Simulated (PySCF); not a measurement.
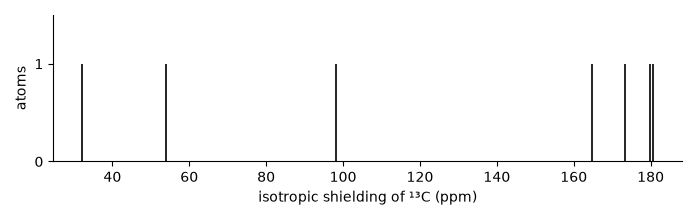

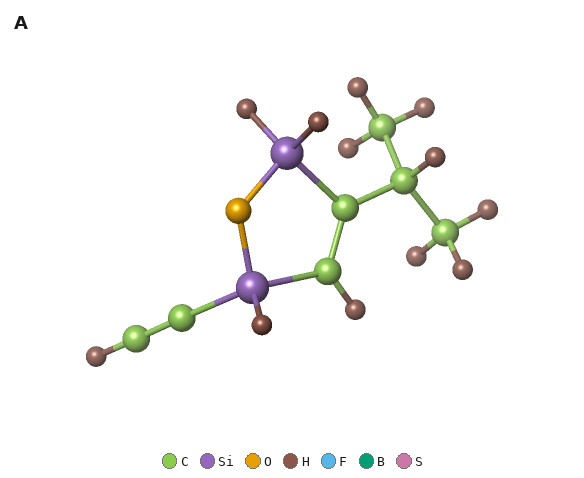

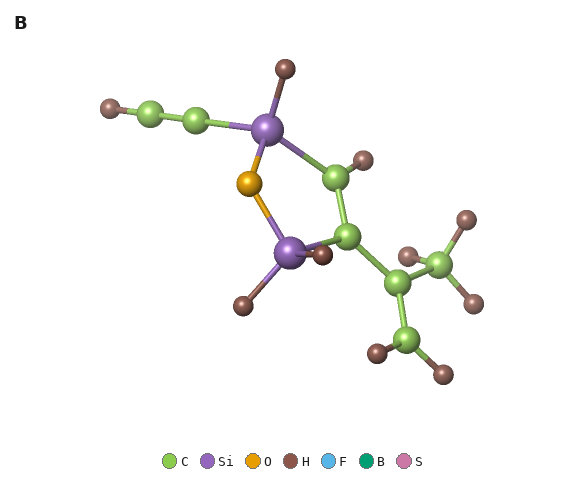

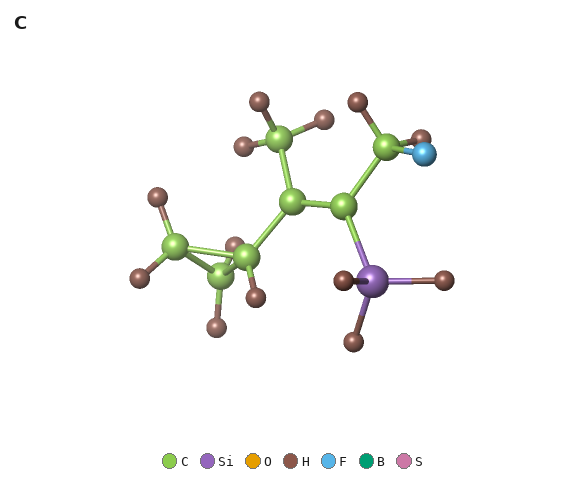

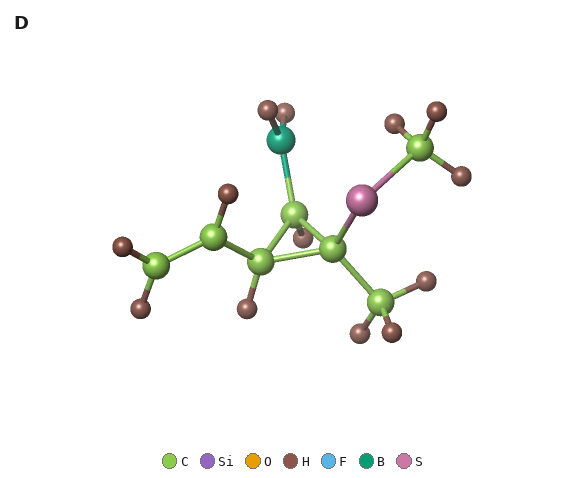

The sticks are computed shieldings of one of the molecules, for one fixed geometry (GFN2-xTB) with near-equal lines merged to their mean. Low shielding means a high chemical shift. Method: GIAO PBE0/pcSseg-1 NMR shielding, non-relativistic, gas phase (PySCF 2.14.0).

### Match the spectrum to a structure.

C, `C/C(=C(/[SiH3])CF)C1CC1`. Its 7 C atoms give lines at 32.0, 54.0, 98.2, 164.7, 173.2, 179.9, 180.7 ppm.

The geometry is semi-empirical. Around B, Si such bond lengths and angles can be off by a tenth of an ångström or more and by several degrees, and values that hang on the shape move with them.

Timing: 4 timed runs behind this (PBE0/pcSseg-1 NMR shielding; inputs of 20 to 22 atoms) took 92 s to 1.8 min of wall time each, on one thread of Arm Neoverse N1. The hosts were shared with other jobs, which can slow a run.
